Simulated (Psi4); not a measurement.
# wB97X-D/def2-TZVP (density fitting, core potential, sweep point 5) run of CH2FNOSn (SMILES O=C=[N][SnH2][F])

Aim: the vertical electron affinity of CH2FNOSn at wB97X-D/def2-TZVP (density fitting, core potential, sweep point 5), from 2 runs. 

The calculation is run with Psi4 1.11.

4 further runs of the same task are left out: 4 set aside as unsound or not needed.

## Step 1: The molecule

The species is CH2FNOSn (7 atoms), meant as a singlet with charge 0. SMILES: `O=C=[N][SnH2][F]`. The shape is that of a PBE0-D4/def2-TZVP optimisation. This is one conformer, not always the lowest.

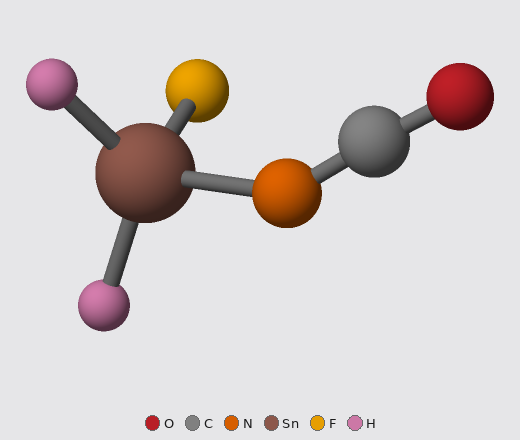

The structure, seen from a chosen angle (oxygen red, carbon grey, nitrogen orange, tin brown, fluorine amber, hydrogen pink).

## Step 2: The energy at wB97X-D/def2-TZVP (density fitting, core potential, sweep point 5)

File input.dat:

```
memory 1600 MB

molecule molecule1 {
  0 1
  O     -0.221700    -2.869300    -0.931600
  C     -0.121500    -1.906800    -0.283800
  N     -0.020900    -0.958200     0.449400
  Sn     0.157400     1.031600     0.318500
  F     -0.877100     1.510000    -1.220100
  H     -0.618600     1.696100     1.665200
  H      1.763800     1.428500    -0.043200
  symmetry c1
}

set globals {
  puream true
  scf_type df
  dft_radial_points 75
  dft_spherical_points 302
}

E = energy('wb97x-d/def2-TZVP')
print_variables()
```

Command:

```sh
psi4 -i input.dat -o output.dat -n 1
```

output.dat:

```text
[...]
    !!!  WARNING: ECP capability is in beta. Please check occupations closely.  !!!
[...]
  Running in c1 symmetry.
[...]
  Nuclear repulsion =  244.264027025863868
[...]
  Multiplicity = 1
[...]
  Nalpha       = 27
  Nbeta        = 27
[...]
    Number of basis functions: 186
[...]
 WARNING: Atomic UHF is not converging! Try casting from a smaller basis or call Rob at CCMST.
   -------------------------
[...]
   @DF-RKS iter   1:  -483.24494743337874   -1.86465e+00   5.24754e-03 ADIIS/DIIS
[...]
   @DF-RKS iter   9:  -483.57758946658635   -9.35331e-08   6.05377e-07 DIIS
[...]
    Orbital Energies [Eh]
    ---------------------
    Doubly Occupied:
       1A    -24.769265     2A    -19.294342     3A    -14.453584
       4A    -10.422954     5A     -5.263161     6A     -3.601919
       7A     -3.600424     8A     -3.597554     9A     -1.259917
      10A     -1.211286    11A     -1.176895    12A     -1.169813
      13A     -1.168223    14A     -1.166891    15A     -1.149000
      16A     -1.027716    17A     -0.683310    18A     -0.602517
      19A     -0.558602    20A     -0.557789    21A     -0.549089
      22A     -0.500992    23A     -0.499256    24A     -0.475856
      25A     -0.445301    26A     -0.396730    27A     -0.385623
[...]
  @DF-RKS Final Energy:  -483.57758946658635
   => Energetics <=
    Nuclear Repulsion Energy =            244.2640270258638679
    One-Electron Energy =               -1232.0875241510739215
    Two-Electron Energy =                 539.2686378326105796
    DFT Exchange-Correlation Energy =     -35.0208509846057368
    Empirical Dispersion Energy =          -0.0018791893811859
    VV10 Nonlocal Energy =                  0.0000000000000000
    Total Energy =                       -483.5775894665863461
[...]
 Multipole Moments:
 ------------------------------------------------------------------------------------
     Multipole            Electronic (a.u.)      Nuclear  (a.u.)        Total (a.u.)
 ------------------------------------------------------------------------------------
 L = 1.  Multiply by 2.5417464519 to convert [e a0] to [Debye]
 Dipole X            :         10.8312707          -10.1364925            0.6947782
 Dipole Y            :         45.0636754          -44.1110157            0.9526598
 Dipole Z            :         19.3690038          -18.3843947            0.9846090
 Magnitude           :                                                    1.5361420
[...]
```

Run time: 20 s. Hardware: 1 thread of Intel Xeon Platinum 8259CL at 2.50GHz (Skylake/Cascade Lake), shared host; peak memory 1.2 GiB.

## Step 3: The doublet anion at the same level

File calc.in:

```
memory 1.6 GB

molecule {
  -1 2
  O     -0.221700    -2.869300    -0.931600
  C     -0.121500    -1.906800    -0.283800
  N     -0.020900    -0.958200     0.449400
  Sn     0.157400     1.031600     0.318500
  F     -0.877100     1.510000    -1.220100
  H     -0.618600     1.696100     1.665200
  H      1.763800     1.428500    -0.043200
  symmetry c1
}

set basis def2-TZVP
set reference uks
set puream true
set scf_type df
set dft_radial_points 75
set dft_spherical_points 302
set maxiter 100

e_tot, wfn = energy('wb97x-d', return_wfn=True)
print_variables()
```

Command:

```sh
psi4 -n 1 calc.in calc.out
```

calc.out:

```text
[...]
    !!!  WARNING: ECP capability is in beta. Please check occupations closely.  !!!
[...]
  Running in c1 symmetry.
[...]
  Nuclear repulsion =  244.264027025863868
[...]
  Multiplicity = 2
[...]
  Nalpha       = 28
  Nbeta        = 27
[...]
    Number of basis functions: 186
[...]
 WARNING: Atomic UHF is not converging! Try casting from a smaller basis or call Rob at CCMST.
   -------------------------
[...]
   @DF-UKS iter   1:  -483.05546265934112   -1.67516e+00   5.97719e-03 DIIS/ADIIS
[...]
   @DF-UKS iter  21:  -483.54794501610144   -2.68444e-07   5.07180e-07 DIIS
[...]
   @S^2 Observed:                7.515214859E-01
[...]
    Orbital Energies [Eh]
    ---------------------
    Alpha Occupied:
       1A    -24.549500     2A    -19.131011     3A    -14.280623
       4A    -10.247711     5A     -5.039534     6A     -3.378233
       7A     -3.376373     8A     -3.374135     9A     -1.052448
      10A     -1.046456    11A     -0.957131    12A     -0.947827
      13A     -0.945671    14A     -0.943926    15A     -0.929433
      16A     -0.851358    17A     -0.492759    18A     -0.444911
      19A     -0.397290    20A     -0.395958    21A     -0.357878
      22A     -0.300316    23A     -0.296277    24A     -0.272420
      25A     -0.247774    26A     -0.229395    27A     -0.213949
      28A      0.034860
    Alpha Virtual:
[...]
  @DF-UKS Final Energy:  -483.54794501610144
   => Energetics <=
    Nuclear Repulsion Energy =            244.2640270258638679
    One-Electron Energy =               -1242.6705316802401740
    Two-Electron Energy =                 549.9872028672295983
    DFT Exchange-Correlation Energy =     -35.1267640395735015
    Empirical Dispersion Energy =          -0.0018791893811859
    VV10 Nonlocal Energy =                  0.0000000000000000
    Total Energy =                       -483.5479450161013801
[...]
 Multipole Moments:
 ------------------------------------------------------------------------------------
     Multipole            Electronic (a.u.)      Nuclear  (a.u.)        Total (a.u.)
 ------------------------------------------------------------------------------------
 L = 1.  Multiply by 2.5417464519 to convert [e a0] to [Debye]
 Dipole X            :         10.4194124          -10.1364925            0.2829199
 Dipole Y            :         44.4030103          -44.1110157            0.2919947
 Dipole Z            :         18.8149339          -18.3843947            0.4305391
 Magnitude           :                                                    0.5921727
[...]
```

Run time: 46 s. Hardware: 1 thread of Intel Xeon Platinum 8259CL at 2.50GHz (Skylake/Cascade Lake), shared host; peak memory 1.2 GiB.

## Step 4: Summary of results

At wB97X-D/def2-TZVP (density fitting, core potential, sweep point 5):

| quantity | value |
| --- | --- |
| singlet CH2FNOSn: total energy | -483.57759 Eh |
| singlet CH2FNOSn: dipole moment | 3.90 D |
| singlet CH2FNOSn: HOMO energy | -10.49 eV |
| singlet CH2FNOSn: LUMO energy | 0.64 eV |
| singlet CH2FNOSn: HOMO–LUMO gap | 11.14 eV |
| singlet CH2FNOSn: dispersion energy | -4.93 kJ/mol |
| doublet anion: total energy | -483.54795 Eh |
| doublet anion: HOMO energy (highest over α and β) | 0.95 eV |
| doublet anion: LUMO energy (lowest over α and β) | 5.58 eV |
| doublet anion: dispersion energy | -4.93 kJ/mol |
| doublet anion: ⟨S²⟩ | 0.752 |
| vertical electron affinity (to the doublet anion) | -0.807 eV |

In words: The anion lies 0.81 eV (77.8 kJ/mol) above the neutral: the electron isn't bound at this level, and such a value depends on the basis. Without diffuse functions anions come out too high. The HOMO (doublet anion) lies at positive energy, 0.95 eV; only total energies tell whether the electron is bound.
